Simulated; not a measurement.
# Barriers and T(E) in SiC/Be2C/ZrN, part 6 of 6

Wanted: barrier heights, local density of states and T(E) for SiC/Be2C/ZrN. The semiconductor is SiC zinc blende(111), undoped, with its far face capped by hydrogen, and the metal is ZrN rock salt(111), with Be2C fluorite(111) between them (whole trilayers). After relaxation the nearest pair at the metal is Zr–Be at 2.57 Å, at a slant. The common net has a side of 3.079 Å, which strains the semiconductor by -0.6 %, the layer between by +0.6 % and the metal by -5.3 %, against typed lattice constants near PBE's. The first steps treat the bulk crystals alone.

PBE DFT, plane waves, PAW files (the session's first sound run).

So far. Step 7 (The contact's transmission, atomic planes in the …): The semiconductor's channels close between -0.95 and +0.45 eV. In the worse lead the potential repeats within 54 meV, which the program flags as too much for a lead, so the metal lead, which has this step, is on the short side. At one or more of this run's solves the program warned of density in the dipole ramp over its bound, where dipole, forces and levels can be off.

**9. The same cell, other settings**

This step: PBE DFT, plane waves, PAW files; ballistic transmission by layer matching between semi-infinite leads; changed: output.transmission.temperature = 77.0, output.transmission.leads = null.

System of this step: SiC/Be2C/ZrN. The cell holds 34 atoms: 9 C, 7 Si, 4 Be, 7 Zr, 6 N and 1 H. Cell: a = 3.079 Å, b = 3.079 Å, c = 55.324 Å, α = 90.0°, β = 90.0°, γ = 120.0°. Regions: left electrode, 14 atoms (7 C and 7 Si); barrier, 6 atoms (4 Be and 2 C); right electrode, 13 atoms (7 Zr and 6 N). Vacuum lies along c.

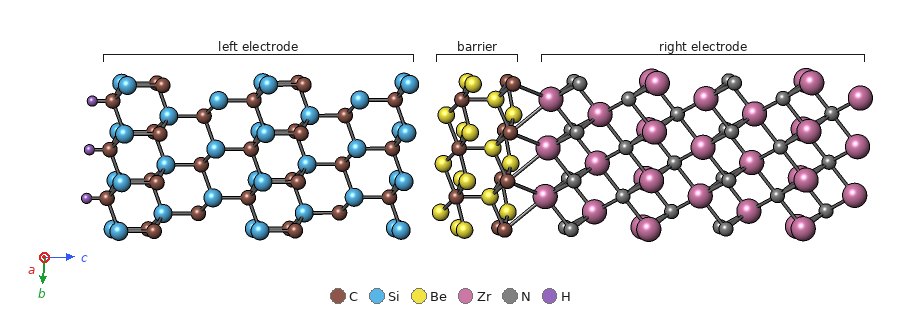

The cell of this step (carbon brown, silicon blue, beryllium yellow, zirconium pink, nitrogen grey, hydrogen purple). Bonds to atoms that aren't drawn are left out. 1×3×1 cells are drawn. Some periodic images of atoms are drawn too.

This run repeats an earlier one, its twin (the mis run, 6 atomic planes between the electrodes), with two settings changed (output.transmission.leads, output.transmission.temperature; files written aside). It is meant to test whether the program finds a usable lead, or takes the one named and how the leads' temperature enters. Where the input is shown as a difference, that is against the step before, not the twin.

Contents of input.yaml:

```yaml
crystal:
  lattice:
    - [3.079, 0.0, 0.0]
    - [-1.5395, 2.6664922183, 0.0]
    - [0.0, 0.0, 55.3238867503]
  atoms:
    - { symbol: C, position: [0.66666667, 0.33333333, 0.1464105376] }
    - { symbol: Si, position: [0.0, 0.0, 0.1579120368] }
    - { symbol: C, position: [0.0, 0.0, 0.1921712585] }
    - { symbol: Si, position: [0.33333333, 0.66666667, 0.2036727578] }
    - { symbol: C, position: [0.33333333, 0.66666667, 0.2379319795] }
    - { symbol: Si, position: [0.66666667, 0.33333333, 0.2494334787] }
    - { symbol: C, position: [0.66666667, 0.33333333, 0.2836927005] }
    - { symbol: Si, position: [0.0, 0.0, 0.2951941997] }
    - { symbol: C, position: [0.0, 0.0, 0.3294534214] }
    - { symbol: Si, position: [0.33333333, 0.66666667, 0.3409549207] }
    - { symbol: C, position: [0.33333333, 0.66666667, 0.3752141424] }
    - { symbol: Si, position: [0.66666667, 0.33333333, 0.3867156416] }
    - { symbol: C, position: [0.66666667, 0.33333333, 0.4210436566] }
    - { symbol: Si, position: [0.0, 0.0, 0.432397286] }
    - { symbol: Be, position: [0.33333333, 0.66666667, 0.4735306647] }
    - { symbol: C, position: [0.66666667, 0.33333333, 0.4859765192] }
    - { symbol: Be, position: [0.0, 0.0, 0.4940875445] }
    - { symbol: Be, position: [0.66666667, 0.33333333, 0.5188191958] }
    - { symbol: C, position: [0.0, 0.0, 0.5330914334] }
    - { symbol: Be, position: [0.33333333, 0.66666667, 0.5390136601] }
    - { symbol: Zr, position: [0.66666667, 0.33333333, 0.5725399928] }
    - { symbol: "N", position: [0.0, 0.0, 0.5977903772] }
    - { symbol: Zr, position: [0.33333333, 0.66666667, 0.6231592342] }
    - { symbol: "N", position: [0.66666667, 0.33333333, 0.6481905483] }
    - { symbol: Zr, position: [0.0, 0.0, 0.6732218624] }
    - { symbol: "N", position: [0.33333333, 0.66666667, 0.6982531765] }
    - { symbol: Zr, position: [0.66666667, 0.33333333, 0.7232844905] }
    - { symbol: "N", position: [0.0, 0.0, 0.7483158046] }
    - { symbol: Zr, position: [0.33333333, 0.66666667, 0.7733471187] }
    - { symbol: "N", position: [0.66666667, 0.33333333, 0.7983784327] }
    - { symbol: Zr, position: [0.0, 0.0, 0.8234097468] }
    - { symbol: "N", position: [0.33333333, 0.66666667, 0.8484410609] }
    - { symbol: Zr, position: [0.66666667, 0.33333333, 0.8734723749] }
    - { symbol: H, position: [0.66666667, 0.33333333, 0.1265276251] }
kpoints:
  mp_grid: { grid: [12, 12, 1] }
scf:
  occupations: { method: fermi_dirac, width: 0.1 }
  max_iter: 150
hamiltonian:
  xc: pbe
efield:
  axis: 3
  dipole_correction: true
output:
  transmission:
    kmesh: [18, 18]
    e_range: [-2.5, 2.5]
    de: 0.05
    temperature: 77.0
  dos: { projected: true, e_range: [-6, 5], de: 0.05 }
  write_potential: true
  write_density: true
  volumetric_format: npy
```

Launch:

```sh
dft run input.yaml --threads 4 --pin off --max-ram 16384MiB --backend cpu --events-out ev --progress --plain --runs-dir out
```

Numbers of over 12 decimals in the logs are rounded to 6 here.

What it wrote:

```text
[...]
Crystal: 34 atoms, lattice volume = 454.216 Å³
Basis set: ecut = 420 eV, 8861 PW (Γ)
Bands: 128, of which v1, the nominal top of the filled ones, is band 94 counted from 1 (93 counted from 0)
Symmetry: 6 space group operations
[...]
k-points: 19 of 144 (time reversal used)
[...]
SCF iter   1: F=—  HF=-38708.280875 eV  |F-HF|=—  |Δ(HF+E_count)|=         —  Δρ=1.25e-2  dr2=8.63e1  ethr=1.77e-3  p=-0.189 e·Å  D=-7.53e-2 V/Å  ΔV_dip=4.17 eV  dr2_dipole=1.06e2  V_vac-E_F(+/−)=5.60/1.50 eV  ⟨swp⟩=9.7  Hψ=14083  notcnv=0  defer=103
[...]
SCF iter  14: F=-38707.604838 eV  HF=-38707.604838 eV  |F-HF|=5.71e-8  |Δ(HF+E_count)|=   1.51e-8  Δρ=1.50e-6  dr2=5.61e-8  ethr=5.35e-11  p=-0.055 e·Å  D=-2.21e-2 V/Å  ΔV_dip=1.22 eV  dr2_dipole=1.40e-8  V_vac-E_F(+/−)=4.48/3.28 eV  ⟨swp⟩=19.6  Hψ=10428  notcnv=0
[...]
SCF 1 converged in 14 iterations: F = -38707.604838 eV  dr2 = 5.61e-8
[...]
transmission: 452 of 4514 steps passed
transmission: 903 of 4514 steps passed
[...]
transmission: 4514 of 4514 steps passed
[...]
SCF converged after 14 iterations
Free energy (F): -38707.604838 eV
[...]
Internal energy: -38707.377930 eV  (E = F + TS)
E sigma→0 (E₀):  -38707.491384 eV
Entropy (-TS):   -0.226908 eV (-6.674 meV/atom)
Fermi energy:    9.697399 eV
Dipole field:    D = -0.022004 V/Å  (p = -0.055234 e·Å, saw-weighted, corrected)
Work function:   Φ+ = 4.4781 eV (in doubt: plateau slope 1.7e-1 eV/Å)   Φ− = 3.2863 eV
[...]
--- Band table (eV; the first three rows and the last of 19) ---
  k-point 0: bands = [... 90 lower, 9.0507, 9.4253, 9.7813, 9.7813, 9.9501, 10.1359, 10.1359, 10.1603, ... 30 higher]
  k-point 1: bands = [... 90 lower, 9.0003, 9.3245, 9.6619, 9.8835, 9.9705, 10.0683, 10.2246, 10.2807, ... 30 higher]
  k-point 2: bands = [... 90 lower, 8.6507, 9.0282, 9.4567, 9.7855, 10.0015, 10.2701, 10.3952, 10.5291, ... 30 higher]
  k-point 18: bands = [... 90 lower, 9.5442, 9.6781, 10.7456, 10.7466, 10.7734, 10.8075, 10.8825, 10.9497, ... 30 higher]
--- Transmission ---
  basis      : 73 plane waves across, 86 finite elements along
  points     : 37, standing for a mesh of 18 x 18
[...]
channels       : 0.000000e0 a spin
[...]
slowest decay  : 0.1699 /Å at (0.5000, 0.0000)
[...]
channels       : 1.074074e0 a spin
[...]
slowest decay  : 0.0606 /Å at (0.3333, 0.2778)
  junction   : crystal 0 to crystal 1, 16.96 to 39.83 Å
    transmission   : 0.000000e0 a spin
[...]
junction   : crystal 0 to crystal 0, 16.96 to 69.75 Å
    transmission   : 0.000000e0 a spin
[...]
junction   : crystal 1 to crystal 0, 42.60 to 69.75 Å
    transmission   : 0.000000e0 a spin
[...]
junction   : crystal 1 to crystal 1, 42.60 to 95.16 Å
    transmission   : 2.883359e-14 a spin
[...]
```

Elapsed: 5.3 min, on 4 threads of Arm Neoverse V1, shared host; peak memory 2.3 GiB.

This number moved little. The mean transmission between -2.50 and +2.50 eV is 0.0252 against 0.0252 in the twin: no change within 1 %, at 1.5 times the CPU time.

**10. Outcome**

```json
{
  "valence edge of the semiconductor lead against the Fermi level, 6 planes": "-0.90 eV",
  "conduction edge of the semiconductor lead against the Fermi level, 6 planes": "+0.45 eV",
  "valence edge of the semiconductor lead against the Fermi level, 9 planes": "-0.95 eV",
  "conduction edge of the semiconductor lead against the Fermi level, 9 planes": "+0.45 eV",
  "valence edge of the semiconductor lead against the Fermi level, 12 planes": "-0.95 eV",
  "conduction edge of the semiconductor lead against the Fermi level, 12 planes": "+0.45 eV"
}
```

**Reading.** The metal's Fermi level lies in the gap of the semiconductor, 0.45 eV under the first conduction channel and 0.90 eV over the last valence one, as read in the lead, away from the contact; bands can bend on the way there. The edges are read from the typed mesh and energy grid, to 0.05 eV at best. Adding 6 atomic planes to the layer under the metal moves the conduction edge by +0.00 eV, about one grid step or less. The semiconductor is undoped and only a few nanometres thick, with its far face capped by hydrogen. A semilocal functional narrows gaps, and the two barriers add up to the gap, so their sum is too small. No spin-orbit coupling, phonons, disorder or image charges enter; the interfaces are ordered, one cell wide and lattice-matched by strain. Semilocal gaps are too small, which can bring a band edge of the barrier nearer to the Fermi level than it is.

[Logs are printed without paths, hosts, clocks, repeated set-up lines and the standing remarks that a program may print on its own settings, such as how far it seeks lower states.]

[Hosts, paths, dates, database ids (printed as entryN), source tags and the programs' standing remarks are cut or masked in the printed files.]
